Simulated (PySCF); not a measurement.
Input file:

```
{"job": {"kind": "uv", "xc": "CAM-B3LYP", "basis": "def2-SVPD", "nstates": 8, "ntriplets": 3}, "charge": 0, "multiplicity": 1}
C     -1.319077    -1.250277     0.302644
C     -1.284404    -0.024235    -0.615537
C     -1.324611     1.275707     0.194330
Ga     0.453226    -0.067066    -1.702933
As     2.270636     0.028827     0.412947
H     -2.240337    -1.291734     0.885811
H     -0.472958    -1.224062     1.001335
H     -1.242998    -2.166702    -0.288353
H     -2.187249    -0.053420    -1.242939
H     -2.245986     1.362910     0.772224
H     -0.478448     1.312319     0.892393
H     -1.251800     2.138917    -0.472342
H      1.099726     1.235288    -2.333694
H      1.106314    -1.415202    -2.220937
H      2.770127     1.132275     1.291152
H      2.777637    -0.979494     1.395852
H      3.563204    -0.002021    -0.315469
```

Run with:

```sh
OMP_NUM_THREADS=1 python probes_run.py task.json out
```

Geometry: GFN2-xTB.

The calculation used PySCF 2.14.0, CAM-B3LYP/def2-SVPD, SCF density, gas phase.

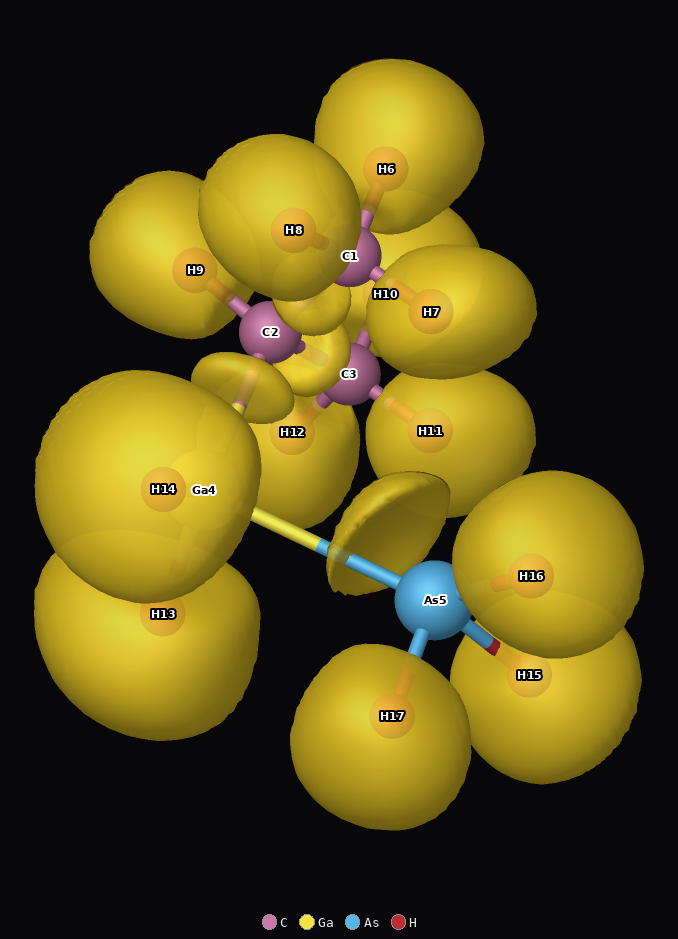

C3H12AsGa. Isosurface of the ELF at 0.8 (yellow), seen at an oblique angle. Core shells and regions of very low density are left out.

Where are the electrons localised?

The surface consists of two regions between bonded C–C atoms (shared pairs), twelve regions around hydrogen nuclei, one lobe of the valence shell of C pointing towards Ga (polar bonds) and one region wrapped around As (its valence shell).

Values along some short contacts:
C–C (1.53 Å): the ELF peaks at about 0.95 between the atoms (a covalent bond). C–Ga (2.05 Å): the ELF peaks at about 0.95 in the valence shell of C, 0.7 Å from its nucleus, and is about 0.65 at the midpoint.

Time and hardware: the TDDFT CAM-B3LYP/def2-SVPD run behind this (17 atoms in its input) needed 2 min (wall time) on one thread of Arm Neoverse N1, with a peak memory of 1 GiB. The host was shared with other jobs.
